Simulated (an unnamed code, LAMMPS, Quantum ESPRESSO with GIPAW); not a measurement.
# What 23Na, 29Si and 19F NMR sees in a model fluorine-bearing aluminosilicate glass

The model is a fluorine-bearing aluminosilicate glass of 36 atoms, Si3Al6Na6F6O15, relaxed by DFT.

```
Si Al Na F O
1.0
     7.87782   -0.19399    0.04596
    -0.19399    7.77118   -0.23400
     0.04596   -0.23400    7.93103
Si Al Na F O
3 6 6 6 15
Cartesian
  3.3324 6.3820 7.1249
  2.5240 1.7483 2.7528
  6.3913 3.3730 0.5876
  5.1278 2.4262 5.7781
  2.2567 1.1368 5.8719
  4.5256 3.8534 3.0762
  0.3136 1.1332 0.3223
  0.6556 5.9475 0.8672
  5.3478 0.5019 1.4906
  4.2617 7.5471 4.0422
  -0.2185 7.4455 3.9679
  2.0622 5.3152 4.2180
  7.7717 3.0868 5.2415
  6.3553 5.6882 6.6223
  2.7803 3.5245 0.3081
  4.0821 5.2050 6.2586
  6.0041 7.4830 2.5270
  5.8429 0.8225 5.6079
  0.0679 5.4930 5.0963
  1.0312 6.2861 2.5101
  4.2024 5.5060 3.4829
  6.5886 1.7152 0.9062
  1.9044 1.0901 4.1206
  2.8175 3.3436 3.0119
  5.5407 3.1419 4.2602
  3.4952 2.2661 6.2819
  1.5476 1.5993 1.4754
  2.2409 5.7980 0.1033
  2.8726 -0.5100 6.1665
  3.9880 1.0861 2.4220
  6.1395 3.2850 6.9328
  -0.1246 4.3740 0.8572
  4.5255 7.3057 -0.0428
  -0.2809 7.2195 0.1675
  5.0894 3.8305 1.4211
  0.7792 1.5239 6.6846
```

Atoms are numbered through the whole cell, in this order.

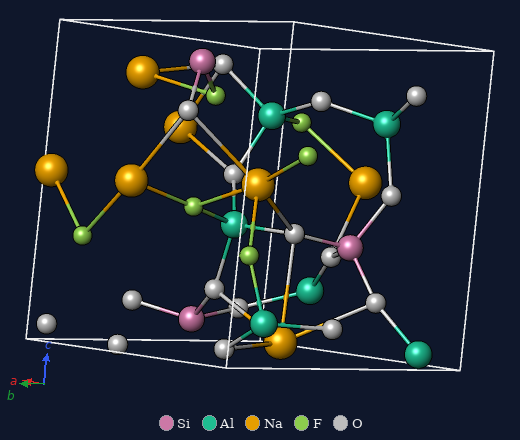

The relaxed model (silicon pink, aluminium teal, sodium orange, fluorine green, oxygen light grey). Bonds to atoms that aren't drawn are left out. Some periodic images of atoms are drawn too.

```csv
atom,surroundings,further,mean bond (Å),bridge angle (°)
Si1,Q3,FO3; next 3 Al,1.620,144
Si2,Q4,O4; next 4 Al,1.634,145
Si3,Q4,O4; next 5 Al (an anion bridges three),1.637,140
Na10,Na[6],F3O3,2.382,-
Na11,Na[5],F4O,2.384,-
Na12,Na[6],F4O2,2.441,-
Na13,Na[4],FO3,2.371,-
Na14,Na[5],F2O3,2.372,-
Na15,Na[5],O5,2.502,-
F16,non-bridging Si-F,near 2 Na,1.643,-
F17,non-bridging Al-F,near 2 Na,1.721,-
F18,non-bridging Al-F,near 2 Na,1.764,-
F19,free F,near 4 Na,2.222,-
F20,non-bridging Al-F,near 2 Na,1.719,-
F21,non-bridging Al-F,near 2 Na,1.732,-
```

Q: Estimate the NMR parameters of these atoms (PBEsol; GIPAW shieldings, PAW field gradients).

σ_iso holds no macroscopic shape term. C_Q is for 23Na.

| atom | σ_iso (ppm) | span (ppm) | C_Q (MHz) | η_Q |
| --- | --- | --- | --- | --- |
| Si1 | 407.7 | 80.6 | - | - |
| Si2 | 405.7 | 37.2 | - | - |
| Si3 | 403.7 | 66.0 | - | - |
| Na10 | 529.5 | 24.5 | 2.30 | 0.49 |
| Na11 | 549.7 | 18.8 | -1.17 | 0.75 |
| Na12 | 543.3 | 35.2 | -4.36 | 0.50 |
| Na13 | 545.0 | 29.0 | -3.37 | 0.20 |
| Na14 | 538.6 | 16.6 | 4.38 | 0.14 |
| Na15 | 544.7 | 31.2 | -2.20 | 0.88 |
| F16 | 272.3 | - | - | - |
| F17 | 328.5 | - | - | - |
| F18 | 325.0 | - | - | - |
| F19 | 389.3 | - | - | - |
| F20 | 340.4 | - | - | - |
| F21 | 338.5 | - | - | - |

The 23Na classes overlap, and bond length explains only part of their spread (correlation with the shift (read from the shieldings) -0.25 over 6 atoms). The mean 29Si shift (read from the shieldings) (their first shells also differ in F and O) doesn't fall clearly at every step from Q3 to Q4 here (+3.0 ppm per bridge), as the usual order would have it. The shares of structural units belong to this one small cell, cooled at 50 K/ps, and are not those of a real glass; strain and the lack of motion tend to raise C_Q of tetrahedral and modifier sites. The response used a single k-point, (¼, ¼, ¼). In tests on three oxide cells of about 25 atoms that left errors of 1 to 3.5 ppm on Si and Al, under 1 ppm on B, Li and H and 5 to 12 ppm on O (r.m.s., against a shifted 2×2×2 mesh); other nuclei were not tested. Spans missed by up to 10 ppm on Si and Al and by tens of ppm on O, so none are given for anions.

The picture comes from a calculation with the unnamed code and Quantum ESPRESSO with GIPAW.

Measured cost of this study's runs, whether or not they are used above (PBEsol, Na2Al2SiO5F2, 36 atoms), on shared hosts:

| program | run | k-mesh | cutoff | hardware | wall time |
| --- | --- | --- | --- | --- | --- |
| unnamed code | SCF and fields at the nuclei | 2×2×2 | 420 eV | 4 threads of Arm Neoverse V1 | 21 s |

Each time is that of one step. Some steps read the files of earlier runs, which need not all be listed here.

[Logs are printed without paths, hosts, clocks, repeated set-up lines and the standing remarks that a program may print on its own settings, such as how far it seeks lower states.]

[Hosts, paths, dates, database ids (printed as entryN), source tags and the programs' standing remarks are cut or masked in the printed files.]

[Where a shifted k mesh is named, it is that of the shielding runs; field gradients and relaxations by the unnamed code can have run on the unshifted mesh.]

[This study's Quantum ESPRESSO runs used a patched development version (8.0dev).]
